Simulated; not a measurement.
**CH3ClFNOSi: single point from an input written key by key**

Wanted for CH3ClFNOSi: a single point from an input written key by key.

Computed with an electronic-structure code through its Python package. Level of theory: Hartree-Fock/def2-SVP.

## 1. Starting point

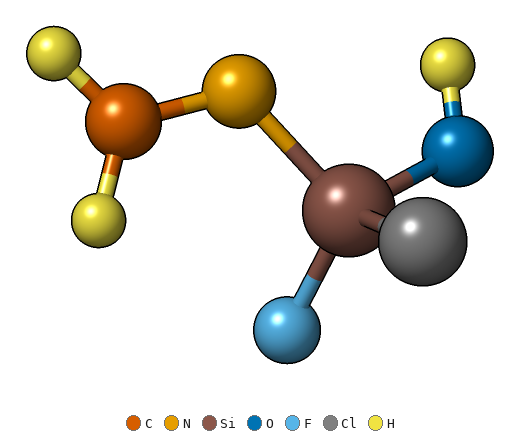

The structure that the script starts from, seen from a chosen angle (carbon orange, nitrogen amber, silicon brown, oxygen blue, fluorine blue, chlorine grey, hydrogen yellow).

ch3clfnosi.yaml, read by the script:

```yaml
crystal:
  periodic: [false, false, false]
  atoms:
    - { symbol: C, position_ang: [0.9587, -1.4231, -0.3007] }
    - { symbol: "N", position_ang: [0.5118, -0.5005, 0.5387] }
    - { symbol: Si, position_ang: [-0.5196, 0.7586, -0.1105] }
    - { symbol: O, position_ang: [-1.2594, 1.317, 1.1976] }
    - { symbol: F, position_ang: [-1.4709, 0.1321, -1.2035] }
    - { symbol: Cl, position_ang: [0.5986, 2.3168, -0.8458] }
    - { symbol: H, position_ang: [1.5805, -2.2025, 0.0376] }
    - { symbol: H, position_ang: [0.6987, -1.3722, -1.3977] }
    - { symbol: H, position_ang: [-1.0099, 0.9274, 2.067] }
basis:
  gaussian: { orbitals: def2-SVP }
hamiltonian:
  xc: hf
```

## 2. The script

Contents of ch3clfnosi.py:

```python
'''CH3ClFNOSi through the session interface.'''

import dft as az


def main() -> None:
    session = az.Session.from_deck('ch3clfnosi.yaml')
    report = session.plan(threads=1).execute().report

    for key in ('converged', 'free_energy_ev', 'reference_energy_ev', 'n_frozen', 'n_occupied', 'n_virtual'):
        print(f'{key:22s} {report[key]}')
    symbols = ['C', 'N', 'Si', 'O', 'F', 'Cl', 'H', 'H', 'H']


if __name__ == '__main__':
    main()
```

## 3. The run

The run is started by

```
$ python ch3clfnosi.py
```

Log:

```text
converged              True
free_energy_ev         -27660.42505655707
reference_energy_ev    -27660.42505655707
n_frozen               0
n_occupied             [32, 32]
n_virtual              [75, 75]
```

Run time: 1.5 s. Hardware: 1 thread of Arm Neoverse V2, shared host; peak memory 0.25 GiB.

## 4. Size and end state of the run

The report of the run holds:

```csv
item,value
SCF cycles in all,12
orbitals,107
total energy (eV),-27660.42506
```

## 5. Outcome

| quantity | value |
| --- | --- |
| total energy | -27660.4251 eV |

In words: The run converged in 12 cycles with 107 orbitals. The geometry is a force-field or estimated start, not a minimum of this method, and the basis set is short of its limit.
